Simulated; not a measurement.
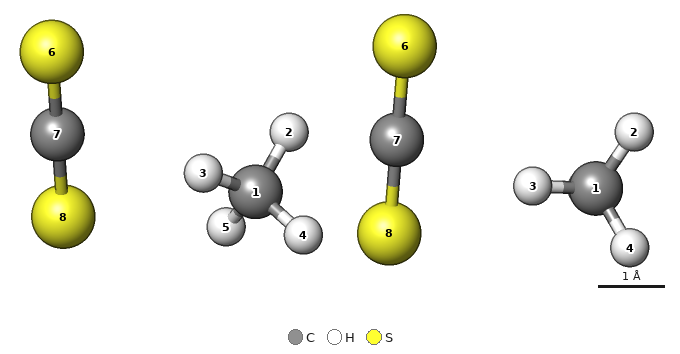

Two geometries of C₂H₄S₂ (coarse preliminary run), drawn at one scale. One is the start of a relaxation, the other its converged end. A ball-and-stick model, seen at a tilt.

All numbers below come from RKS PBE-D4/def2-SVP. Settings: force threshold 0.03 eV/Å; at most 250 steps.

Question: Which one is relaxed?

Answer: The left one is the relaxed one. Over 16 accepted moves (20 points after the start) the energy falls by 0.069 eV. Largest force component: 0.79 eV/Å at the start, 0.015 eV/Å at the end. The line search rejected the trial steps at points 5, 7, 15, 16 of the run, counted from 0. The forces were under the threshold at step 4 (counted from 0), but the run went on from there. H5 moves most after the best rigid fit: 0.72 Å. By element the largest moves are H 0.72 Å, S 0.53 Å, C 0.11 Å. Among the contacts that change: C1–H2 1.082 → 1.106 Å, C7–S8 1.550 → 1.570 Å. The run took 13 s on 4 threads of Arm Neoverse V1, on a shared host.

Limits of the set-up: the start holds two separate molecules, 3.1 Å apart at their closest, whose relative position is a soft coordinate.
